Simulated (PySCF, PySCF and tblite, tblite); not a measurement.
# C5H4F4: telling isomers apart by computed NMR, part 4 of 4

PySCF and tblite. Atoms count from 0.

## Step 17: Shieldings, isomer B, conformer 1: LC-wPBE/pcSseg-1 in methanol

Job settings and geometry (Å):

```
{"job": {"xc": "LC-wPBE", "basis": "pcSseg-1", "solvent": "methanol", "kind": "nmr", "pop": false}, "charge": 0, "multiplicity": 1}
F     -3.041892    -0.785003     0.609601
C     -2.411170     0.284432     0.118298
C     -1.088775     0.328659    -0.031228
C     -0.222279    -0.769820     0.321626
C      1.106234    -0.780310     0.193542
C      1.893939     0.371449    -0.344823
F      1.550467     0.705197    -1.605680
F      3.206260     0.106397    -0.369868
F      1.748562     1.498923     0.380904
H     -3.096163     1.080506    -0.132548
H     -0.658868     1.230886    -0.434597
H     -0.709935    -1.648773     0.720309
H      1.703661    -1.632224     0.473950
```

Output:

```text
coarse grid: 12256 points
cycle   1  E = -591.5664818106  dE =  1.789e+00  |g| = 1.072e+00  |ddm| = 3.238e+00
cycle   2  E = -591.5917936551  dE = -2.531e-02  |g| = 1.144e+00  |ddm| = 1.080e+00
cycle   3  E = -591.7760892113  dE = -1.843e-01  |g| = 6.962e-02  |ddm| = 5.402e-01
cycle   4  E = -591.7770739278  dE = -9.847e-04  |g| = 2.869e-02  |ddm| = 7.479e-02
cycle   5  E = -591.7772982938  dE = -2.244e-04  |g| = 8.928e-03  |ddm| = 3.746e-02
cycle   6  E = -591.7773226309  dE = -2.434e-05  |g| = 2.143e-03  |ddm| = 1.024e-02
cycle   7  E = -591.7773259046  dE = -3.274e-06  |g| = 1.037e-03  |ddm| = 4.014e-03
final grid: 123944 points
cycle   8  E = -591.8859728344  dE = -8.560e-05  |g| = 1.611e-02  |ddm| = 3.963e-02
cycle   9  E = -591.8859659682  dE =  6.866e-06  |g| = 1.704e-02  |ddm| = 1.864e-02
cycle  10  E = -591.8860044803  dE = -3.851e-05  |g| = 6.256e-04  |ddm| = 8.131e-03
cycle  11  E = -591.8860046151  dE = -1.348e-07  |g| = 3.210e-04  |ddm| = 8.446e-04
cycle  12  E = -591.8860046450  dE = -2.996e-08  |g| = 8.117e-05  |ddm| = 2.980e-04
cycle  13  E = -591.8860046468  dE = -1.802e-09  |g| = 2.792e-05  |ddm| = 8.458e-05
cycle  14  E = -591.8860046474  dE = -5.327e-10  |g| = 9.961e-06  |ddm| = 6.132e-05
converged SCF energy = -591.8860046474

GIAO shielding tensors (ppm)
atom      isotropic    diamagn.    paramagn.     s11        s22        s33       span
  0 F      300.286     474.499    -174.214    186.758    265.282    448.818    262.060
  1 C       19.402     246.505    -227.103    -79.900     55.511     82.593    162.493
  2 C       76.127     257.949    -181.823    -34.063     98.877    163.565    197.628
  3 C       45.314     254.494    -209.180    -81.918     35.518    182.344    264.262
  4 C       61.993     255.127    -193.134    -36.389     82.186    140.181    176.569
  5 C       55.791     242.281    -186.490     51.616     53.791     61.966     10.350
  6 F      248.283     476.679    -228.397    170.829    237.339    336.681    165.852
  7 F      259.160     470.424    -211.263    189.754    236.671    351.057    161.304
  8 F      248.317     476.714    -228.397    170.862    237.421    336.668    165.806
  9 H       24.385      27.701      -3.316     21.244     24.831     27.081      5.837
 10 H       25.412      32.672      -7.260     22.755     22.756     30.725      7.969
 11 H       24.122      31.075      -6.953     21.608     22.169     28.589      6.981
 12 H       25.587      30.009      -4.422     22.655     25.859     28.248      5.593
```

Run time: 23 s. Hardware: 1 thread of Arm Neoverse V2, shared host.

In short: HOMO -9.75 eV, LUMO 0.68 eV; dipole 2.20 D.

## Step 18: Boltzmann average, isomer B: properties at LC-wPBE/pcSseg-1 in methanol

Job settings and geometry (Å):

```
{"job": {"study": "conf", "smiles": "F/C=C\\C=C/C(F)(F)F", "search": {"seed": 8429, "n_embed": 60, "ff_keep": 14, "window": 2.5, "nmax": 6, "temps": [250, 298.15, 350], "t_ref": 298.15, "order": 0.001}, "level": {"nmr": {"xc": "LC-wPBE", "basis": "pcSseg-1", "solvent": "methanol"}, "change": "LC-wPBE/pcSseg-1; solvent methanol"}, "kind": "conf"}, "charge": 0, "multiplicity": 1}
F     -3.041892    -0.785003     0.609601
C     -2.411170     0.284432     0.118298
C     -1.088775     0.328659    -0.031228
C     -0.222279    -0.769820     0.321626
C      1.106234    -0.780310     0.193542
C      1.893939     0.371449    -0.344823
F      1.550467     0.705197    -1.605680
F      3.206260     0.106397    -0.369868
F      1.748562     1.498923     0.380904
H     -3.096163     1.080506    -0.132548
H     -0.658868     1.230886    -0.434597
H     -0.709935    -1.648773     0.720309
H      1.703661    -1.632224     0.473950
```

Output:

```text
conformer  sym    E(xTB)   E(DFT)   G(298.15 K)  weight  dipole/D
    1     Cs      0.000    0.000    0.000   1.0000    2.202

mean shielding (ppm) by class
class atoms           250 K   298.15 K      350 K
  0 F  0            300.286    300.286    300.286
  1 C  1             19.402     19.402     19.402
  2 C  2             76.127     76.127     76.127
  3 C  3             45.315     45.315     45.315
  4 C  4             61.993     61.993     61.993
  5 C  5             55.791     55.791     55.791
  6 F  6,7,8         251.92     251.92     251.92
  7 H  9             24.385     24.385     24.385
  8 H  10            25.412     25.412     25.412
  9 H  11            24.122     24.122     24.122
 10 H  12            25.587     25.587     25.587
```

Run time: 23 s. Hardware: 1 thread of Arm Neoverse V2, shared host. This counts the runs that the step sums up.

Against the first level, at 298 K (shieldings, ppm; largest changes first):

```
     atoms  PBE0/pcSseg-1  LC-wPBE/pcSseg-1 in methanol  change
        F0          283.3                         300.3   +17.0
F6, F7, F8          242.1                         251.9    +9.8
        C2           72.1                          76.1    +4.0
        C1           23.2                          19.4    -3.8
        C3           48.5                          45.3    -3.2
        C5           54.4                          55.8    +1.4
        C4           60.9                          62.0    +1.1
        H9          24.71                         24.39   -0.33
       H11          24.44                         24.12   -0.32
       H12          25.86                         25.59   -0.28
```

Weights: from PBE0/pcSseg-1 energies 1: 100 %; from LC-wPBE/pcSseg-1 in methanol energies 1: 100 % (with a dispersion term where the level has one and the same thermal terms, so they don't follow from the SCF energies alone). Times: 20 s and 23 s.

## Step 19: Which isomer fits the signals?

Job settings and geometry (Å):

```
{"job": {"study": "set", "relation": "E/Z isomers", "members": [{"smiles": "[F:1]/[CH:2]=[CH:3]/[CH:4]=[CH:5]\\[C:6]([F:7])([F:8])[F:9]"}, {"smiles": "[F:1]/[CH:2]=[CH:3]\\[CH:4]=[CH:5]/[C:6]([F:7])([F:8])[F:9]"}, {"smiles": "[F:1]/[CH:2]=[CH:3]\\[CH:4]=[CH:5]\\[C:6]([F:7])([F:8])[F:9]"}, {"smiles": "[F:1]/[CH:2]=[CH:3]/[CH:4]=[CH:5]/[C:6]([F:7])([F:8])[F:9]"}], "charge": 0, "search": {"seed": 8429, "n_embed": 60, "ff_keep": 14, "window": 2.5, "nmax": 6, "temps": [250, 298.15, 350], "t_ref": 298.15, "order": 0.001}, "level": {"nmr": {"xc": "PBE0", "basis": "pcSseg-1"}}, "dp4": {"C": [1.5, 10], "H": [0.12, 10]}, "second_levels": [{"nmr": {"xc": "LC-wPBE", "basis": "pcSseg-1", "solvent": "methanol"}, "wide": true, "change": "LC-wPBE/pcSseg-1; solvent methanol"}], "kind": "set"}, "charge": 0, "multiplicity": 1}
F      3.194485     1.193480    -0.456486
C      2.379174     0.143191    -0.399779
C      1.079160     0.275528    -0.148881
C      0.207004    -0.868673    -0.088154
C     -1.104114    -0.832251     0.162103
C     -1.862762     0.431010     0.421606
F     -1.812131     1.300209    -0.606850
F     -1.411074     1.108212     1.495526
F     -3.160643     0.188766     0.646914
H      2.898554    -0.788940    -0.577572
H      0.670824     1.261522     0.013514
H      0.668574    -1.830978    -0.261958
H     -1.707901    -1.724212     0.195798
```

Output:

```text
isomer  G rel   conformers  SMILES
A     2.835      2   F/C=C/C=C\C(F)(F)F
B     2.232      1   F/C=C\C=C/C(F)(F)F
C     0.000      2   F/C=C\C=C\C(F)(F)F
D     0.412      2   F/C=C/C=C/C(F)(F)F

signals of isomer B at the second level: probabilities [0.0, 0.99603, 0.00397, 0.0]
```

The 4 candidates (E/Z isomers), with energies and dipoles from their ensembles above, at 298 K; shieldings at PBE0/pcSseg-1:

```
isomer              SMILES  conformers    ΔE    ΔG  μ rms (D)
     A  F/C=C/C=C\C(F)(F)F           2  2.48  2.83       3.21
     B  F/C=C\C=C/C(F)(F)F           1  1.70  2.23       1.83
     C  F/C=C\C=C\C(F)(F)F           2  0.00  0.00       3.65
     D  F/C=C/C=C/C(F)(F)F           2  0.52  0.41       2.01
```

Energies in kcal/mol.

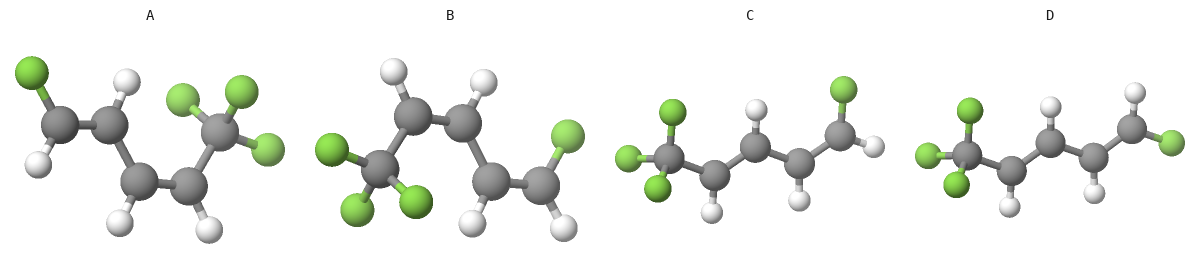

The leading conformer of each candidate.

The signals of isomer B, computed at a second level (LC-wPBE/pcSseg-1 in methanol), stand in for a spectrum. The test takes 5 C values, 4 H values (hydrogens on carbon alone). Each candidate's shieldings are matched to them by assigned atoms (like hydrogens of one group may swap) by a straight-line fit, or by a shift alone where signals are few or close (slope 1; a small slope inflates the errors), and the errors are weighed by Student-t tails (C: width 1.5 ppm, H: width 0.12 ppm).

```
candidate  C slope  C mean error  C largest  H slope  H mean error  H largest  P(C)  P(H)  P(all)
        A     0.91           2.0        3.0     0.37          1.37       1.54   1.8   0.0     0.0
        B     0.86           1.1        2.5     0.87          0.10       0.19  98.0  39.5    99.6
        C     0.83           2.3        5.3     1.24          0.10       0.11   0.3  60.5     0.4
        D     0.89           3.0        4.8     0.78          0.37       0.49   0.0   0.0     0.0
```

Errors in ppm, probabilities in per cent.

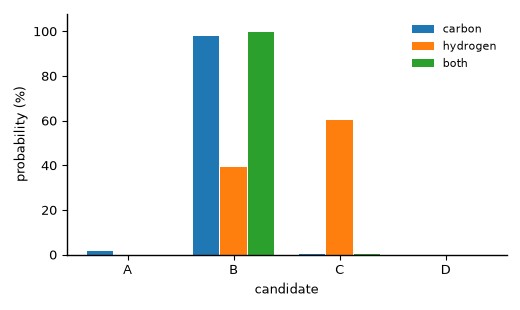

Probabilities for the signals of isomer B.

## Step 20: What came out

This closing draws on all 4 parts.

```
                                     quantity                                                 value
                         conformers, isomer A  2; the first in weight is no. 1 (Cs), 100 % at 298 K
            root-mean-square dipole, isomer A                                                3.21 D
averaged 13C shifts, isomer A (PBE0/pcSseg-1)                 168.6, 141.1, 132.4, 126.6, 117.9 ppm
 averaged 1H shifts, isomer A (PBE0/pcSseg-1)                            7.26, 6.98, 6.46, 5.79 ppm
averaged 19F shifts, isomer A (PBE0/pcSseg-1)                                     -71.8, -103.5 ppm
                         conformers, isomer B  1; the first in weight is no. 1 (Cs), 100 % at 298 K
            root-mean-square dipole, isomer B                                                1.83 D
averaged 13C shifts, isomer B (PBE0/pcSseg-1)                 163.7, 138.4, 132.5, 126.0, 114.8 ppm
 averaged 1H shifts, isomer B (PBE0/pcSseg-1)                            7.28, 7.00, 6.30, 5.85 ppm
averaged 19F shifts, isomer B (PBE0/pcSseg-1)                                     -71.2, -112.4 ppm
                         conformers, isomer C   2; the first in weight is no. 1 (Cs), 98 % at 298 K
            root-mean-square dipole, isomer C                                                3.65 D
averaged 13C shifts, isomer C (PBE0/pcSseg-1)                 164.0, 135.9, 132.6, 126.1, 116.4 ppm
 averaged 1H shifts, isomer C (PBE0/pcSseg-1)                            7.54, 6.99, 5.74, 5.69 ppm
averaged 19F shifts, isomer C (PBE0/pcSseg-1)                                     -82.0, -109.9 ppm
                         conformers, isomer D   2; the first in weight is no. 1 (Cs), 99 % at 298 K
            root-mean-square dipole, isomer D                                                2.01 D
averaged 13C shifts, isomer D (PBE0/pcSseg-1)                 168.8, 138.4, 132.3, 126.6, 118.9 ppm
 averaged 1H shifts, isomer D (PBE0/pcSseg-1)                            7.36, 6.85, 6.38, 5.81 ppm
averaged 19F shifts, isomer D (PBE0/pcSseg-1)                                     -82.5, -105.9 ppm
                        lowest in free energy              C, D, within 0.5 kcal/mol of one another
  signals of B (LC-wPBE/pcSseg-1 in methanol)                                     best fit B, 100 %
```

What this shows: At 298 K conformer 1 holds 100 % of the ensemble for isomer A (100 % at 250 K, 99 % at 350 K). The search found one conformer for isomer B in the window, so the averages are its own values. Conformer 1 leads for isomer C with 98 % at 298 K, and its share goes from 99 % at 250 K to 96 % at 350 K. At 298 K conformer 1 holds 99 % of the ensemble for isomer D (100 % at 250 K, 99 % at 350 K). Between PBE0/pcSseg-1 and LC-wPBE/pcSseg-1 in methanol, F0 of isomer B changes most, by 17.0 ppm of raw shielding. The test names the right isomer, B, with 100 %. The stand-in spectrum is computed, so it shares geometries and errors with the candidates; a measured one would test harder.
